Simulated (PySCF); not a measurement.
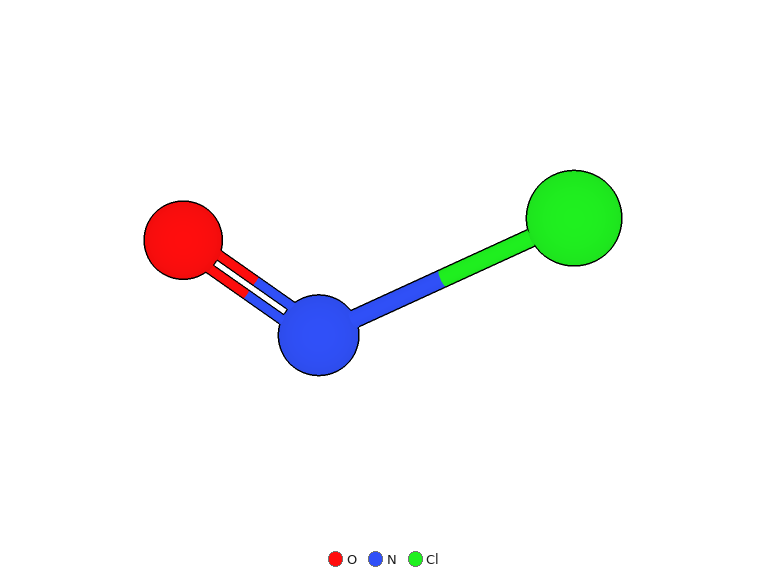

The computed structure is the end point of a PBE0-D3(BJ)/def2-SVP optimisation. No frequency run is at hand to confirm it as a minimum.

Which formula does it have?

Answer. NClO, 3 atoms: 1 nitrogen, 1 chlorine and 1 oxygen.

How many bonds of each kind are drawn?

Answer. 1 N–O, 1 Cl–N.

Which point group does it belong to?

Answer. Cs.

Give a SMILES string for it.

Answer. O=NCl

More results for the same structure follow; atom numbers are the same in all pictures, views and colours differ.

Geometry

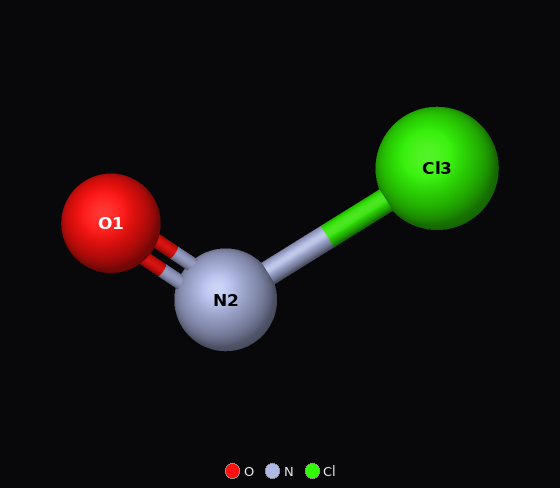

Atoms carry their numbers in the input. No frequency run is at hand to confirm it as a minimum.

Estimate the angles O1–N2–Cl3.

```tsv
angle	degrees
O1–N2–Cl3	114.0
```

Bond orders

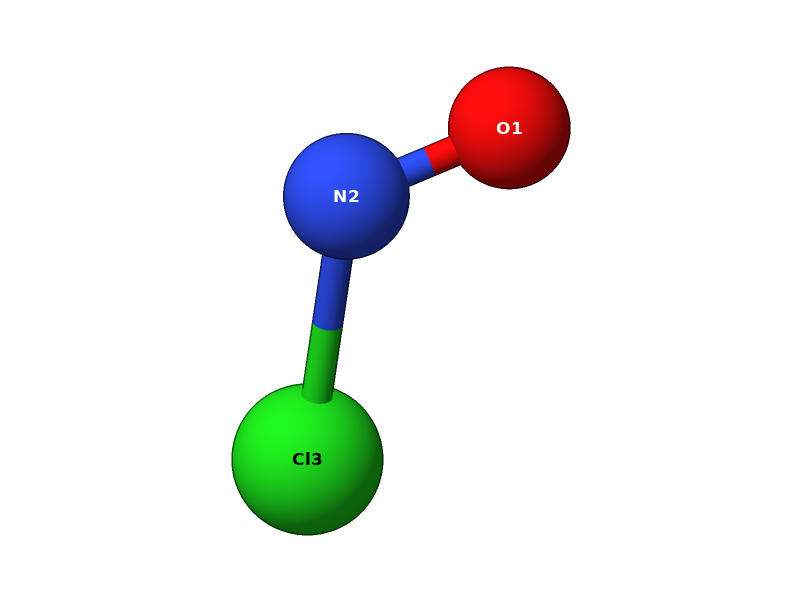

Every bond is drawn as one stick. No frequency run is at hand to confirm it as a minimum. Level of theory: PBE0/pcSseg-1 (PySCF 2.14.0).

List the Mayer bond orders of O1–N2, N2–Cl3.

| bond | Mayer order | length (Å) |
| --- | --- | --- |
| O1–N2 | 2.01 | 1.130 |
| N2–Cl3 | 0.85 | 1.960 |

Charges

The questions are on Hirshfeld charges. No frequency run is at hand to confirm it as a minimum. Level of theory: PBE0/pcSseg-1, gas phase (PySCF 2.14.0).

Give the Hirshfeld charges atom by atom.

```csv
atom,value (e)
O1,0.03
N2,0.16
Cl3,−0.19
```

Dipole moment

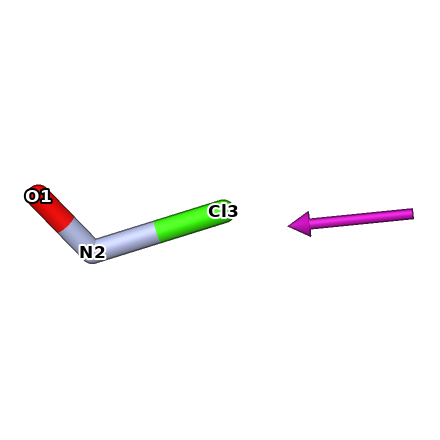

The arrow beside the molecule shows the direction of the dipole moment, from the negative to the positive end (its length means nothing). No frequency run is at hand to confirm it as a minimum. Method: ωB97X-D/def2-SVPD, gas phase (PySCF 2.14.0).

Estimate the dipole moment.

Answer. 1.91 D; it points from the side of Cl3 to the side of O1 (the outermost atoms at the two ends).

Wall time of the runs with 3 atoms in the input: PBE0/pcSseg-1 NMR shielding, 2 s; PBE0-D3(BJ)/def2-SVP geometry optimisation, 3.6 s; TDDFT wB97X-D/def2-SVPD, 10 s. They ran on one thread of Arm Neoverse V1. The times give a sense of scale, and aren't a controlled comparison. The hosts were shared, so the times are rough.
